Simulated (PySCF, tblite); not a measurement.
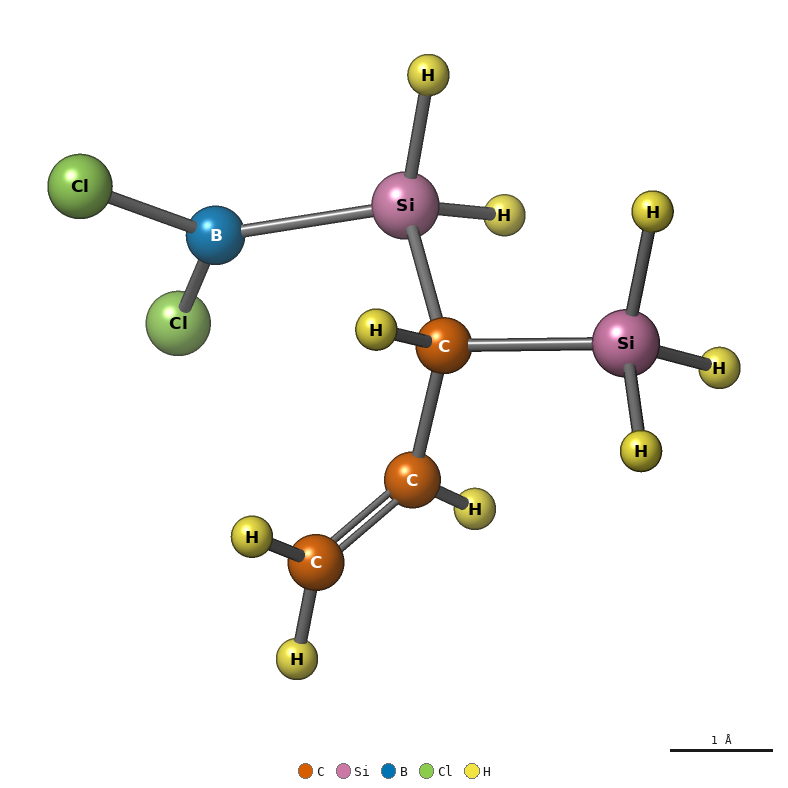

Ball-and-stick drawing of a structure.

The geometry was computed by an optimisation with GFN2-xTB. A GFN2-xTB frequency run at this geometry shows a minimum.

What does the picture show?

It has 17 atoms: 3 carbon, 9 hydrogen, 1 boron, 2 chlorine and 2 silicon (C3H9BCl2Si2). SMILES: `C=C[C@@H]([SiH3])[SiH2]B(Cl)Cl`. It has no ring. Among its groups: alkene, Si–H bond. The point group is C1. Coordination: 2 C trigonal planar; 1 C tetrahedral; 2 Si tetrahedral; 1 B trigonal planar.

The parts below concern this one geometry. Atoms keep their numbers from picture to picture.

**Geometry**

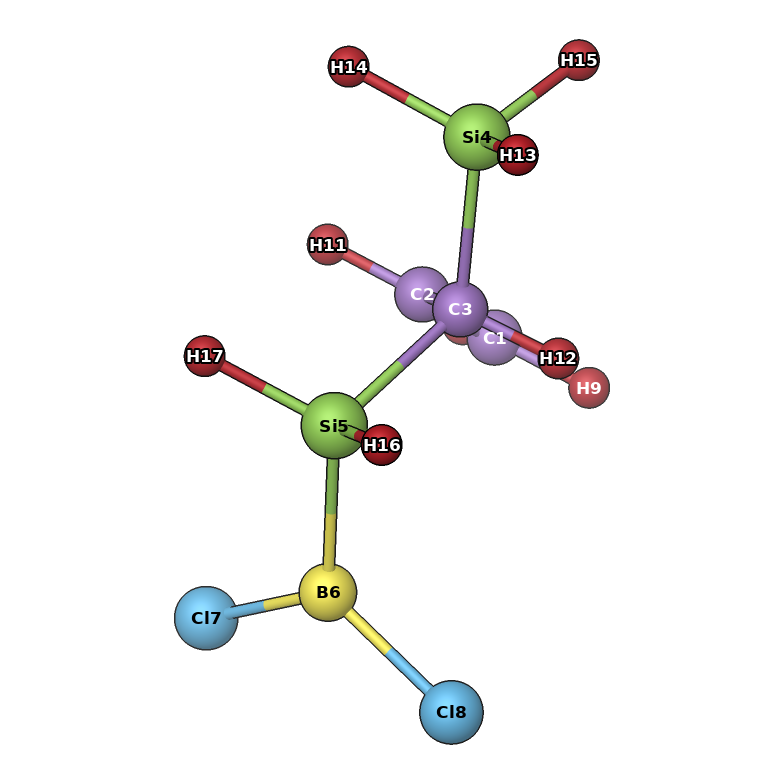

C2 lies behind C3. The molecule seen a little off the C3–C2 bond, C3 in front. Distant atoms are faded towards the background colour. A GFN2-xTB frequency run at this geometry shows a minimum.

Question: What is the torsion angle Si4–C3–C2–C1? The sign is positive where the front bond must turn clockwise to cover the back bond.

Answer: 119°, anticlinal.

**Quadrupole coupling**

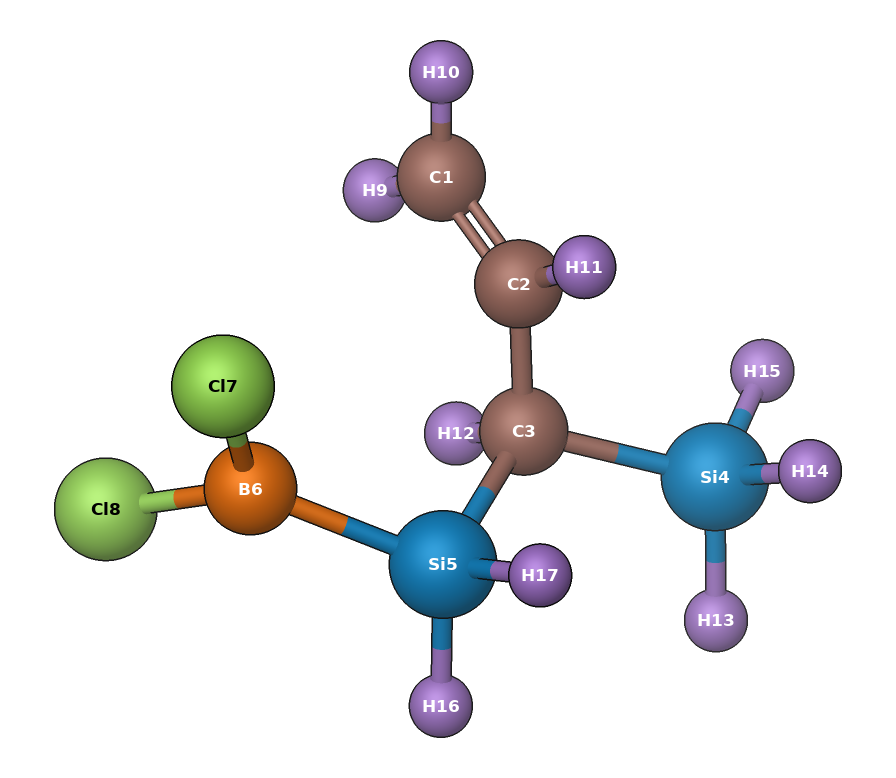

A GFN2-xTB frequency run at this geometry shows a minimum. Electric field gradients from the ground-state density, PBE0/pcSseg-1 (PySCF 2.14.0), non-relativistic apart from any core potentials.

Give the largest field-gradient component, the quadrupole coupling constant and the asymmetry for 11B at B6 (Q = 40.59 mb), 35Cl at Cl7 (Q = −81.7 mb), 35Cl at Cl8 (Q = −81.7 mb), 2H at H9 (Q = 2.86 mb), 2H at H10 (Q = 2.86 mb), 2H at H11 (Q = 2.86 mb), 2H at H12 (Q = 2.86 mb).

```csv
atom,V_zz (a.u.),e²qQ/h (MHz),η
B6,0.368,3.51,0.62
Cl7,1.962,−37.7,0.84
Cl8,1.958,−37.6,0.82
H9,0.334,0.225,0.06
H10,0.339,0.228,0.06
H11,0.322,0.216,0.06
H12,0.305,0.205,0.03
```

**Charges**

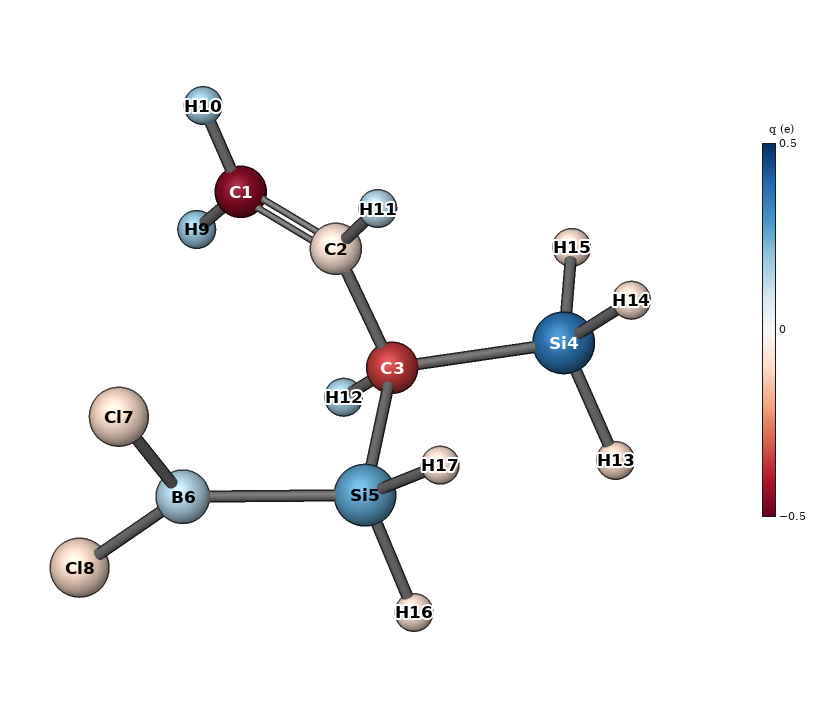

Atoms are coloured by their ESP-fitted charges. A GFN2-xTB frequency run at this geometry shows a minimum. Properties computed with PBE0/pcSseg-1, gas phase (PySCF 2.14.0).

Question: Which atom carries the highest charge (most positive or least negative)?

Answer: Si4 (0.36 e).

Question: And the lowest?

Answer: C1 (−0.46 e).

List the ESP-fitted charges.

| atom | value (e) |
| --- | --- |
| C1 | −0.46 |
| C2 | −0.07 |
| C3 | −0.35 |
| Si4 | 0.36 |
| Si5 | 0.27 |
| B6 | 0.15 |
| Cl7 | −0.09 |
| Cl8 | −0.09 |
| H9 | 0.19 |
| H10 | 0.18 |
| H11 | 0.14 |
| H12 | 0.17 |
| H13 | −0.09 |
| H14 | −0.08 |
| H15 | −0.08 |
| H16 | −0.08 |
| H17 | −0.08 |

**Bond orders**

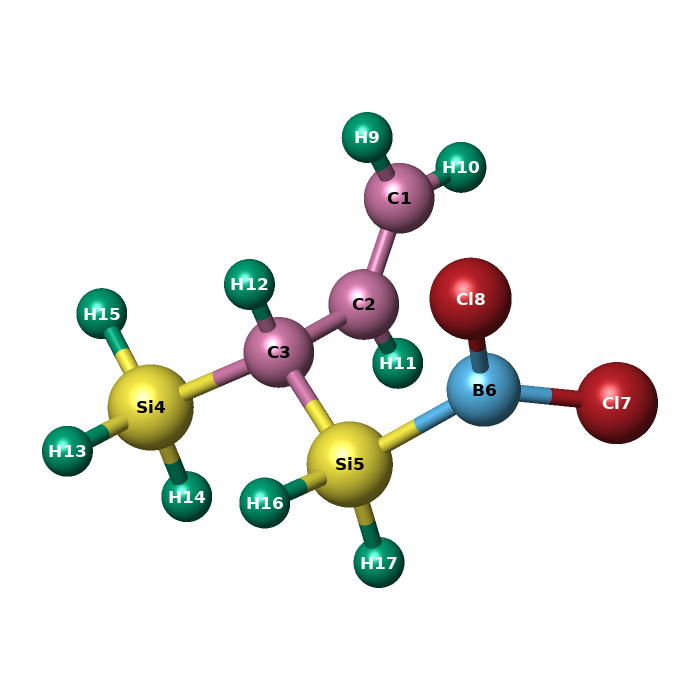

Every bond is drawn as one stick. A GFN2-xTB frequency run at this geometry shows a minimum. Computed with PBE0/pcSseg-1 (PySCF 2.14.0).

Question: Which bond between heavy atoms has the highest Mayer bond order?

Answer: C1–C2, 1.97, at a length of 1.322 Å.

List the Mayer bond orders of C1–C2, C2–C3, C3–Si4, C3–Si5, Si5–B6, B6–Cl7, B6–Cl8 (bonds between heavy atoms, one of each equivalent set).

```csv
bond,Mayer order,length (Å)
C1–C2,1.97,1.322
C2–C3,1.00,1.487
C3–Si4,0.86,1.911
C3–Si5,0.86,1.921
Si5–B6,0.88,1.987
B6–Cl7,1.17,1.720
B6–Cl8,1.17,1.722
```

The geometry is semi-empirical. Around B, Si such bond lengths and angles can be off by a tenth of an ångström or more and by several degrees, and values that hang on the shape move with them.

Wall-clock with 17 atoms in the input: PBE0/pcSseg-1 NMR shielding in PySCF, 47 s, on one thread of Arm Neoverse V1. Time covers all that its run computed. The hosts were shared, so times are rough.
